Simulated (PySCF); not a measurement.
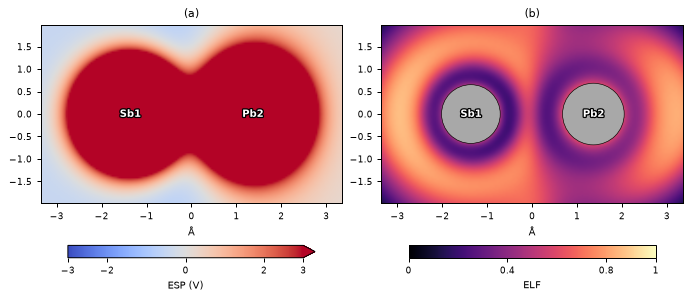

*SbPb (doublet). (a) molecular electrostatic potential; (b) electron localisation function on a plane that holds the molecular axis. Grey discs cover the atomic cores in the ELF map.*

Core potentials replace the inner electrons of Sb and Pb.

Method: PBE0/def2-SVP, non-relativistic Hamiltonian with scalar-relativistic core potentials where named, at a bond length of 2.727 Å (PySCF).

Question: What do the fields say about this system?

Answer: The plane passes through Sb and Pb nuclei.
Sb–Pb (2.73 Å): the ELF reaches about 0.55 near the midpoint.
The ELF also peaks beside Sb1, away from the bonds: non-bonding electrons, paired or unpaired.
Outside the dense part of the molecule the potential is most negative (−0.6 V) near Pb2.
